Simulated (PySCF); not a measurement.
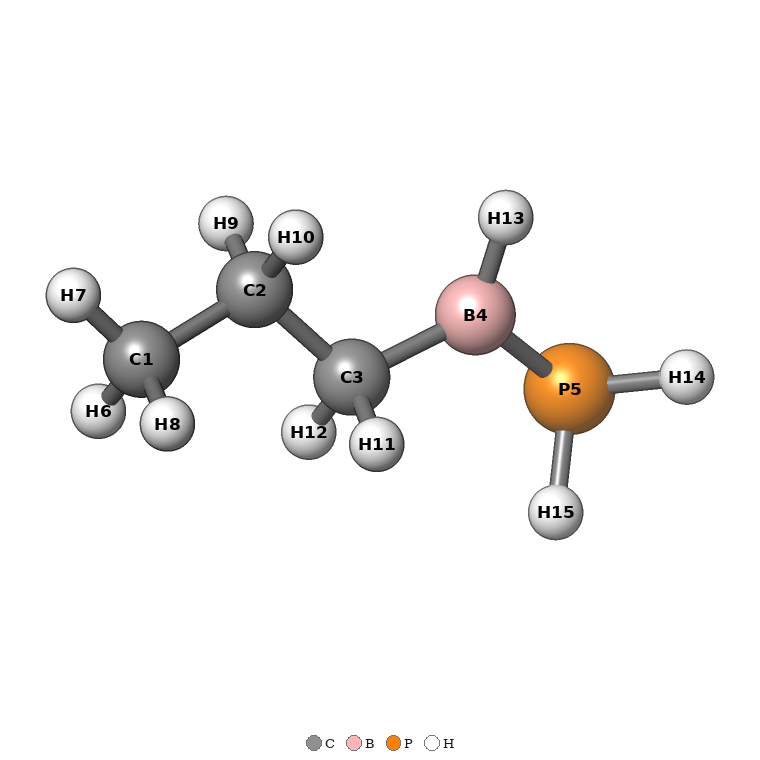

Computed geometry: GFN2-xTB optimisation. No frequency run is at hand to confirm it as a minimum. Level of theory: delta-SCF UKS SCAN, pcX-2 on the ionised atom, pcseg-1 elsewhere, spin-free X2C (PySCF 2.14.0).

Give the core-electron binding energies (to vacuum; p and d levels without spin–orbit splitting) of C1 1s, C2 1s, C3 1s, B4 1s, P5 1s, P5 2p.

```csv
atom,level,binding energy (eV)
C1,1s,290.4
C2,1s,290.4
C3,1s,290.0
B4,1s,195.4
P5,1s,2149.6
P5,2p,136.4
```

The geometry is semi-empirical. Around B, P such bond lengths and angles can be off by a tenth of an ångström or more and by several degrees, and values that hang on the shape move with them.

Run time: the PySCF run behind this (15 atoms in its input) took 1.8 min on one thread (processor not recorded).
